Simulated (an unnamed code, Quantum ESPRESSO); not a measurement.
# Conductance against width: a Al chain with one bond drawn out, part 2 of 5

Aim: how the conductance falls as the barrier grows, for a Al chain with one bond drawn out.

Quantum ESPRESSO 7.5; plane-wave DFT, LDA, GBRV ultrasoft pseudopotentials; cross-check by the unnamed code with PAW datasets.

So far. Step 2 (SCF with pw.x, 0.3 Å): The run needed 23 iterations to bring the estimated error under 1e-07 Ry; the largest force on any atom, held or free, is 1.37 eV/Å.

## Step 3: Transmission with pwcond.x, 0.3 Å

Level of this step: transmission by pwcond, lead and junction from one cell; plane-wave DFT, LDA, GBRV ultrasoft pseudopotentials (Quantum ESPRESSO).

prefixt takes both regions from one run: the lead from 0 to bdl, the scattering region from bdl to bds (units of alat). ikind = 1 puts the same lead on both sides. The program's T_tot counts both spins in a run without spin; the tables below give T per spin.

Input file j0.cond.in:

```
&inputcond
  outdir = './out'
  prefixt = 'j0.scf'
  tran_file = 'j0.cond.dat'
  bdl = 0.6400000000
  bds = 3.8800000000
  ikind = 1
  ewind = 4.0
  epsproj = 1e-05
  nz1 = 7
  energy0 = 2.0
  denergy = -0.1
/
1
  0.00000000 0.00000000 1.00000000
41
```

On the command line:

```console
> OMP_NUM_THREADS=1 mpirun -n 4 pwcond.x -in j0.cond.in > j0.cond.out
```

The log of the run:

```text
[banner, memory and clock lines left out]
Program PWCOND v.7.5 starts

          URL

     ./out/j0.scf.save/

     IMPORTANT: XC functional enforced from input :
     Exchange-correlation= PZ
                           (   1   1   0   0   0   0   0)
     Any further DFT definition will be discarded
     Please, verify this is what you really want

     negative rho (up, down):  1.378E-05 0.000E+00
     Reading collected, re-writing distributed wavefunctions

===== INPUT FILE containing all the regions =====

     GEOMETRY:

     lattice parameter (alat)  =      14.1729  a.u.
     the volume                =   11046.1800 (a.u.)^3
     the cross section         =     200.8724 (a.u.)^2
     l of the unit cell        =       3.8800 (alat)
     number of atoms/cell      =           12
     number of atomic types    =            1

     crystal axes: (cart. coord. in units of alat)
               a(1) = (  1.0000  0.0000  0.0000 )
               a(2) = (  0.0000  1.0000  0.0000 )
               a(3) = (  0.0000  0.0000  3.8800 )

   Cartesian axes

     site n.     atom                  positions (alat units)
          1        Al     tau(  1)=(  0.5000  0.5000  3.8800  )
          2        Al     tau(  2)=(  0.5000  0.5000  0.3200  )
          3        Al     tau(  3)=(  0.5000  0.5000  0.6400  )
          4        Al     tau(  4)=(  0.5000  0.5000  0.9600  )
          5        Al     tau(  5)=(  0.5000  0.5000  1.2800  )
          6        Al     tau(  6)=(  0.5000  0.5000  1.6000  )
          7        Al     tau(  7)=(  0.5000  0.5000  1.9600  )
          8        Al     tau(  8)=(  0.5000  0.5000  2.2800  )
          9        Al     tau(  9)=(  0.5000  0.5000  2.6000  )
         10        Al     tau( 10)=(  0.5000  0.5000  2.9200  )
         11        Al     tau( 11)=(  0.5000  0.5000  3.2400  )
         12        Al     tau( 12)=(  0.5000  0.5000  3.5600  )

     nr1s                      =           54
     nr2s                      =           54
     nr3s                      =          216
     nr1sx                     =           54
     nr2sx                     =           54
     nr3sx                     =          216
     nr1                       =           60
     nr2                       =           60
     nr3                       =          240
     nr1x                      =           60
     nr2x                      =           60
     nr3x                      =          240

 _______________________________
  Radii of nonlocal spheres:

     type       ibeta     ang. mom.          radius (alat units)
       Al         1         0                    0.1354
       Al         2         1                    0.1354
       Al         3         2                    0.1354
----- General information -----

--- T calc. with identical leads (ikind=1) ---

     nrx                       =           54
     nry                       =           54
     nz1                       =            7

     energy0               =         2.0E+00
     denergy               =        -1.0E-01
     nenergy               =         41
     ecut2d                =         3.4E+01
     ewind                 =         4.0E+00
     epsproj               =         1.0E-05

     number of k_|| points=    1
                       cryst. coord.
        k(    1) = (   0.0000000   0.0000000), wk =   1.0000000
----- Information about left/right lead -----

     nocros                   =            9
     noins                    =            9
     norb                     =           27
     norbf                    =           99
     nrz                      =           36

      iorb      type   ibeta   ang. mom.   m       position (alat)
        1        1       1        0        1   taunew(   1)=(  0.5000  0.5000  0.0000)
        2        1       2        1        1   taunew(   2)=(  0.5000  0.5000  0.0000)
        3        1       2        1        2   taunew(   3)=(  0.5000  0.5000  0.0000)
        4        1       2        1        3   taunew(   4)=(  0.5000  0.5000  0.0000)
        5        1       3        2        1   taunew(   5)=(  0.5000  0.5000  0.0000)
        6        1       3        2        2   taunew(   6)=(  0.5000  0.5000  0.0000)
        7        1       3        2        3   taunew(   7)=(  0.5000  0.5000  0.0000)
        8        1       3        2        4   taunew(   8)=(  0.5000  0.5000  0.0000)
        9        1       3        2        5   taunew(   9)=(  0.5000  0.5000  0.0000)
       10        1       1        0        1   taunew(  10)=(  0.5000  0.5000  0.3200)
       11        1       2        1        1   taunew(  11)=(  0.5000  0.5000  0.3200)
       12        1       2        1        2   taunew(  12)=(  0.5000  0.5000  0.3200)
       13        1       2        1        3   taunew(  13)=(  0.5000  0.5000  0.3200)
       14        1       3        2        1   taunew(  14)=(  0.5000  0.5000  0.3200)
       15        1       3        2        2   taunew(  15)=(  0.5000  0.5000  0.3200)
       16        1       3        2        3   taunew(  16)=(  0.5000  0.5000  0.3200)
       17        1       3        2        4   taunew(  17)=(  0.5000  0.5000  0.3200)
       18        1       3        2        5   taunew(  18)=(  0.5000  0.5000  0.3200)
       19        1       1        0        1   taunew(  19)=(  0.5000  0.5000  0.6400)
       20        1       2        1        1   taunew(  20)=(  0.5000  0.5000  0.6400)
       21        1       2        1        2   taunew(  21)=(  0.5000  0.5000  0.6400)
       22        1       2        1        3   taunew(  22)=(  0.5000  0.5000  0.6400)
       23        1       3        2        1   taunew(  23)=(  0.5000  0.5000  0.6400)
       24        1       3        2        2   taunew(  24)=(  0.5000  0.5000  0.6400)
       25        1       3        2        3   taunew(  25)=(  0.5000  0.5000  0.6400)
       26        1       3        2        4   taunew(  26)=(  0.5000  0.5000  0.6400)
       27        1       3        2        5   taunew(  27)=(  0.5000  0.5000  0.6400)
    k slab    z(k)  z(k+1)     crossing(iorb=1,norb)
    1   0.0000 0.0178 0.0178   111111111000000000000000000
    2   0.0178 0.0356 0.0178   111111111000000000000000000
    3   0.0356 0.0533 0.0178   111111111000000000000000000
    4   0.0533 0.0711 0.0178   111111111000000000000000000
    5   0.0711 0.0889 0.0178   111111111000000000000000000
    6   0.0889 0.1067 0.0178   111111111000000000000000000
    7   0.1067 0.1244 0.0178   111111111000000000000000000
    8   0.1244 0.1422 0.0178   111111111000000000000000000
    9   0.1422 0.1600 0.0178   000000000000000000000000000
   10   0.1600 0.1778 0.0178   000000000000000000000000000
[...]
87        1       3        2        2   taunew(  87)=(  0.5000  0.5000  2.9200)
       88        1       3        2        3   taunew(  88)=(  0.5000  0.5000  2.9200)
       89        1       3        2        4   taunew(  89)=(  0.5000  0.5000  2.9200)
       90        1       3        2        5   taunew(  90)=(  0.5000  0.5000  2.9200)
       91        1       1        0        1   taunew(  91)=(  0.5000  0.5000  3.2400)
       92        1       2        1        1   taunew(  92)=(  0.5000  0.5000  3.2400)
       93        1       2        1        2   taunew(  93)=(  0.5000  0.5000  3.2400)
       94        1       2        1        3   taunew(  94)=(  0.5000  0.5000  3.2400)
       95        1       3        2        1   taunew(  95)=(  0.5000  0.5000  3.2400)
       96        1       3        2        2   taunew(  96)=(  0.5000  0.5000  3.2400)
       97        1       3        2        3   taunew(  97)=(  0.5000  0.5000  3.2400)
       98        1       3        2        4   taunew(  98)=(  0.5000  0.5000  3.2400)
       99        1       3        2        5   taunew(  99)=(  0.5000  0.5000  3.2400)
 ngper, shell number =          545          70
 ngper, n2d =          545         110
---  E-Ef =    2.0000000  k =    0.0000000   0.0000000
---  ie =          1  ik =          1
 Nchannels of the left tip =            3
 Right moving states:
   k1(2pi/a)   k2(2pi/a)   E-Ef (eV)
   0.1615138   0.0000034   2.0000000
  -0.3738032   0.0000013   2.0000000
  -0.3738032   0.0000013   2.0000000
 Left moving states:
   k1(2pi/a)   k2(2pi/a)   E-Ef (eV)
  -0.1615138   0.0000034   2.0000000
   0.3738032   0.0000013   2.0000000
   0.3738032   0.0000013   2.0000000

 to transmit
 Band j to band i transmissions and reflections:
    j         i     |T_ij|^2    |R_ij|^2

    1 -->     1     0.88481     0.11519
    1 -->     2     0.00000     0.00000
    1 -->     3     0.00000     0.00000
   Total T_j, R_j =    0.88481  0.11519

    2 -->     1     0.00000     0.00000
    2 -->     2     0.93698     0.06193
    2 -->     3     0.00000     0.00109
   Total T_j, R_j =    0.93698  0.06302

    3 -->     1     0.00000     0.00000
    3 -->     2     0.00000     0.00109
    3 -->     3     0.93698     0.06193
   Total T_j, R_j =    0.93698  0.06302

E-Ef(ev), T(x2 spins) =    2.0000000   5.5175338
---  E-Ef =    1.9000000  k =    0.0000000   0.0000000
---  ie =          2  ik =          1
 Nchannels of the left tip =            3
 Right moving states:
   k1(2pi/a)   k2(2pi/a)   E-Ef (eV)
   0.1526410   0.0000034   1.9000000
  -0.3871089   0.0000013   1.9000000
  -0.3871089   0.0000013   1.9000000
 Left moving states:
   k1(2pi/a)   k2(2pi/a)   E-Ef (eV)
  -0.1526410   0.0000034   1.9000000
   0.3871090   0.0000013   1.9000000
   0.3871090   0.0000013   1.9000000

 to transmit
 Band j to band i transmissions and reflections:
    j         i     |T_ij|^2    |R_ij|^2

    1 -->     1     0.87782     0.12218
    1 -->     2     0.00000     0.00000
    1 -->     3     0.00000     0.00000
   Total T_j, R_j =    0.87782  0.12218

    2 -->     1     0.00000     0.00000
    2 -->     2     0.93546     0.06241
    2 -->     3     0.00000     0.00213
   Total T_j, R_j =    0.93546  0.06454

    3 -->     1     0.00000     0.00000
    3 -->     2     0.00000     0.00213
    3 -->     3     0.93546     0.06241
   Total T_j, R_j =    0.93546  0.06454

E-Ef(ev), T(x2 spins) =    1.9000000   5.4974593
---  E-Ef =    1.8000000  k =    0.0000000   0.0000000
---  ie =          3  ik =          1
 Nchannels of the left tip =            3
 Right moving states:
   k1(2pi/a)   k2(2pi/a)   E-Ef (eV)
   0.1436186   0.0000035   1.8000000
  -0.4007041   0.0000013   1.8000000
  -0.4007041   0.0000013   1.8000000
 Left moving states:
   k1(2pi/a)   k2(2pi/a)   E-Ef (eV)
  -0.1436186   0.0000035   1.8000000
   0.4007041   0.0000013   1.8000000
   0.4007041   0.0000013   1.8000000

 to transmit
 Band j to band i transmissions and reflections:
    j         i     |T_ij|^2    |R_ij|^2

    1 -->     1     0.86944     0.13056
    1 -->     2     0.00000     0.00000
    1 -->     3     0.00000     0.00000
   Total T_j, R_j =    0.86944  0.13056

    2 -->     1     0.00000     0.00000
    2 -->     2     0.93341     0.06291
    2 -->     3     0.00000     0.00368
   Total T_j, R_j =    0.93341  0.06659

    3 -->     1     0.00000     0.00000
    3 -->     2     0.00000     0.00368
    3 -->     3     0.93341     0.06291
   Total T_j, R_j =    0.93341  0.06659

E-Ef(ev), T(x2 spins) =    1.8000000   5.4725145
[... further energies and points left out ...]
---  E-Ef =   -1.8000000  k =    0.0000000   0.0000000
---  ie =         39  ik =          1
 Nchannels of the left tip =            1
 Right moving states:
   k1(2pi/a)   k2(2pi/a)   E-Ef (eV)
  -0.1061308   0.0000035  -1.8000000
 Left moving states:
   k1(2pi/a)   k2(2pi/a)   E-Ef (eV)
   0.1061308   0.0000035  -1.8000000

 to transmit
 Band j to band i transmissions and reflections:
    j         i     |T_ij|^2    |R_ij|^2

    1 -->     1     0.99225     0.00775
   Total T_j, R_j =    0.99225  0.00775

E-Ef(ev), T(x2 spins) =   -1.8000000   1.9844939
---  E-Ef =   -1.9000000  k =    0.0000000   0.0000000
---  ie =         40  ik =          1
 Nchannels of the left tip =            1
 Right moving states:
   k1(2pi/a)   k2(2pi/a)   E-Ef (eV)
  -0.1184246   0.0000035  -1.9000000
 Left moving states:
   k1(2pi/a)   k2(2pi/a)   E-Ef (eV)
   0.1184246   0.0000035  -1.9000000

 to transmit
 Band j to band i transmissions and reflections:
    j         i     |T_ij|^2    |R_ij|^2

    1 -->     1     0.98920     0.01080
   Total T_j, R_j =    0.98920  0.01080

E-Ef(ev), T(x2 spins) =   -1.9000000   1.9784082
---  E-Ef =   -2.0000000  k =    0.0000000   0.0000000
---  ie =         41  ik =          1
 Nchannels of the left tip =            1
 Right moving states:
   k1(2pi/a)   k2(2pi/a)   E-Ef (eV)
  -0.1303940   0.0000035  -2.0000000
 Left moving states:
   k1(2pi/a)   k2(2pi/a)   E-Ef (eV)
   0.1303940   0.0000035  -2.0000000

 to transmit
 Band j to band i transmissions and reflections:
    j         i     |T_ij|^2    |R_ij|^2

    1 -->     1     0.98594     0.01406
   Total T_j, R_j =    0.98594  0.01406

E-Ef(ev), T(x2 spins) =   -2.0000000   1.9718835
   T_tot     2.00000      0.55175E+01
   T_tot     1.90000      0.54975E+01
   T_tot     1.80000      0.54725E+01
   T_tot     1.70000      0.54408E+01
   T_tot     1.60000      0.54005E+01
   T_tot     1.50000      0.53497E+01
   T_tot     1.40000      0.52869E+01
   T_tot     1.30000      0.52104E+01
   T_tot     1.20000      0.51125E+01
   T_tot     1.10000      0.50218E+01
   T_tot     1.00000      0.48546E+01
   T_tot     0.90000      0.45780E+01
   T_tot     0.80000      0.38972E+01
   T_tot     0.70000      0.36305E+01
   T_tot     0.60000      0.36429E+01
   T_tot     0.50000      0.36518E+01
   T_tot     0.40000      0.36658E+01
   T_tot     0.30000      0.36996E+01
   T_tot     0.20000      0.37617E+01
   T_tot     0.10000      0.38383E+01
   T_tot    -0.00000      0.38875E+01
   T_tot    -0.10000      0.38575E+01
   T_tot    -0.20000      0.37159E+01
   T_tot    -0.30000      0.34738E+01
   T_tot    -0.40000      0.00000E+00
   T_tot    -0.50000      0.00000E+00
   T_tot    -0.60000      0.00000E+00
   T_tot    -0.70000      0.00000E+00
   T_tot    -0.80000      0.00000E+00
   T_tot    -0.90000      0.00000E+00
   T_tot    -1.00000      0.00000E+00
   T_tot    -1.10000      0.00000E+00
   T_tot    -1.20000      0.00000E+00
   T_tot    -1.30000      0.19909E+01
   T_tot    -1.40000      0.19996E+01
   T_tot    -1.50000      0.19979E+01
   T_tot    -1.60000      0.19945E+01
   T_tot    -1.70000      0.19899E+01
   T_tot    -1.80000      0.19845E+01
   T_tot    -1.90000      0.19784E+01
   T_tot    -2.00000      0.19719E+01

Note: The following floating-point exceptions are signalling: IEEE_UNDERFLOW_FLAG
Note: The following floating-point exceptions are signalling: IEEE_UNDERFLOW_FLAG
Note: The following floating-point exceptions are signalling: IEEE_UNDERFLOW_FLAG
Note: The following floating-point exceptions are signalling: IEEE_UNDERFLOW_FLAG
```

Numbers from this step:

| Quantity | Value |
| --- | --- |
| lead channels at the Fermi level, one spin | 2 |
| transmission at the Fermi level, one spin | 1.944 |
| conductance | 1.944 G₀ |

Per spin. Open channels against energy, zero at the Fermi level:

```tsv
energy (eV)	open channels
-2.00	1
-1.80	1
-1.50	1
-1.30	1
-1.10	0
-0.80	0
-0.60	0
-0.40	0
-0.10	2
0.00	2
0.10	2
0.40	2
0.60	2
0.80	3
1.10	3
1.30	3
1.50	3
1.80	3
2.00	3
```

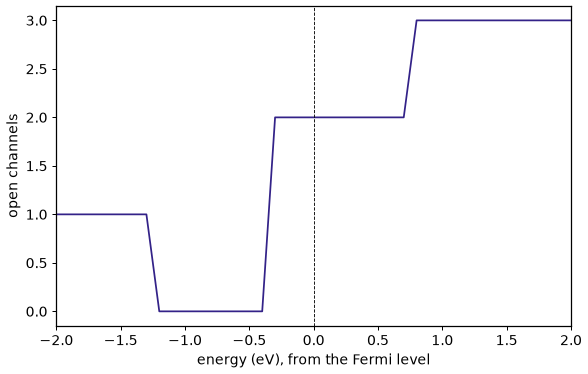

Open channels, plotted against energy.

Per spin. The transmission by energy, zero at the Fermi level:

```tsv
energy (eV)	transmission
-2.00	0.986
-1.70	0.995
-1.40	1.000
-1.10	0
-0.80	0
-0.50	0
-0.20	1.86
0.00	1.94
0.20	1.88
0.50	1.83
0.80	1.95
1.10	2.51
1.40	2.64
1.70	2.72
2.00	2.76
```

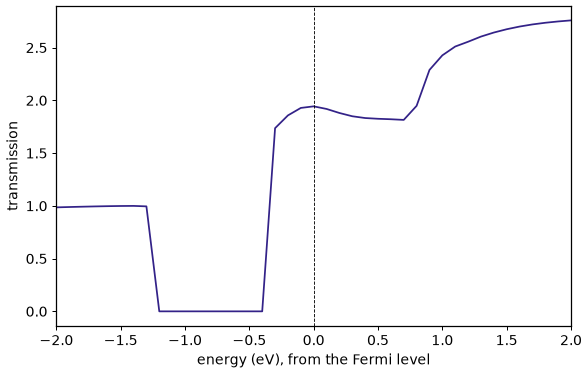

Transmission, plotted against energy.

(Continued in part 3 of 5.)

[Logs are printed without paths, hosts, clocks, repeated set-up lines and the standing remarks that a program may print on its own settings, such as how far it seeks lower states.]

[Hosts, paths, dates, database ids (printed as entryN), source tags and the programs' standing remarks are cut or masked in the printed files.]

[Maps of the electrostatic potential energy from the unnamed code leave out the sawtooth potential of an applied field or a dipole correction, so their vacuum need not be flat; planar profiles and work functions include it.]
